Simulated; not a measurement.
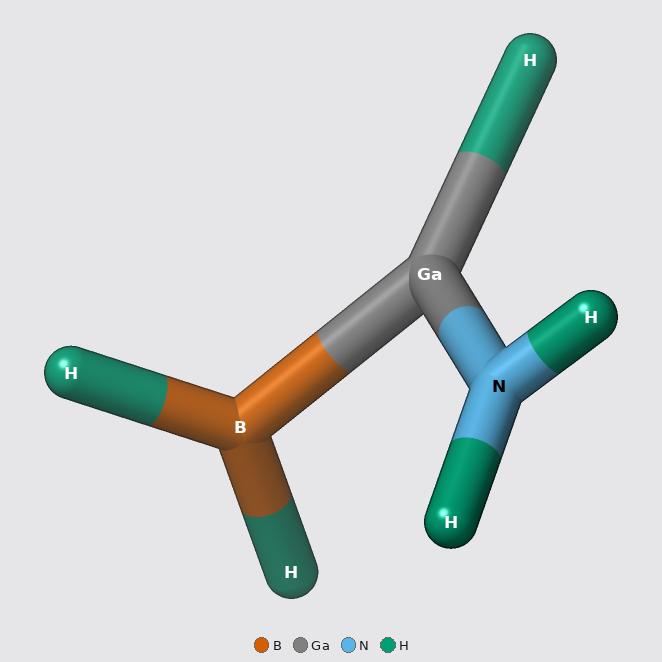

The picture shows the input geometry.

Input file:

```yaml
crystal:
  periodic: [false, false, false]
  atoms:
    - {symbol: B, position_ang: [-0.513084, 0.593575, -0.965543]}
    - {symbol: Ga, position_ang: [-0.339072, 0.240922, 0.581079]}
    - {symbol: N, position_ang: [0.809272, -0.807168, 0.455411]}
    - {symbol: H, position_ang: [-1.317078, -0.089576, -1.532548]}
    - {symbol: H, position_ang: [0.160788, 1.514846, -1.328966]}
    - {symbol: H, position_ang: [-1.128174, 0.805990, 1.939810]}
    - {symbol: H, position_ang: [0.923603, -0.998759, 1.182650]}
    - {symbol: H, position_ang: [1.403744, -1.259830, -0.331892]}
basis:
  gaussian: {orbitals: def2-SVP}
hamiltonian: {xc: pbe, dispersion: d4}
relax: {f_tol: 0.03, max_steps: 250}
```

Command:

```sh
dft run in.yaml --threads 2 --pin off --events-out ev --progress --plain --max-ram 4352MiB
```

Output (its end):

```
mean field -54605.18326932 eV, -2006.7034724248 hartree, gradient 1.3e-5 eV, S^2 0.000000; 1 other end points of the search recorded, 0 dependent functions left out
the calculation of the forces begins
reference -54605.18330858 eV, -2006.7034738678 hartree; 24, 24 occupied and 61, 61 virtual orbitals, 971 factors
Total energy: -54605.30376245 eV, -2006.7079004658 hartree
Atom 0 at    -0.758218     0.872621    -1.353424 Å, force     0.001044    -0.002604     0.002045 eV/Å
Atom 1 at    -0.286825     0.200926     0.553146 Å, force     0.000543    -0.000827    -0.000368 eV/Å
Atom 2 at     1.011345    -1.055196     0.852883 Å, force     0.001065     0.000215    -0.001078 eV/Å
Atom 3 at    -1.607094     0.330896    -2.040661 Å, force    -0.002541     0.000736    -0.000284 eV/Å
Atom 4 at    -0.241313     1.865346    -1.836729 Å, force     0.001611     0.001534    -0.000512 eV/Å
Atom 5 at    -0.964998     0.671149     1.905951 Å, force    -0.000278    -0.000789    -0.000803 eV/Å
Atom 6 at     1.261236    -1.389134     1.785466 Å, force    -0.000946     0.001407     0.002065 eV/Å
Atom 7 at     1.585866    -1.496607     0.133370 Å, force    -0.000499     0.000328    -0.001065 eV/Å
Dipole moment:     0.198951    -0.171847    -0.062860 e Å
```

The calculation behind this (8 atoms in its input) took 15 s (wall time) on 2 threads of Arm Neoverse V1. The host was shared with other jobs. The program was a development build.
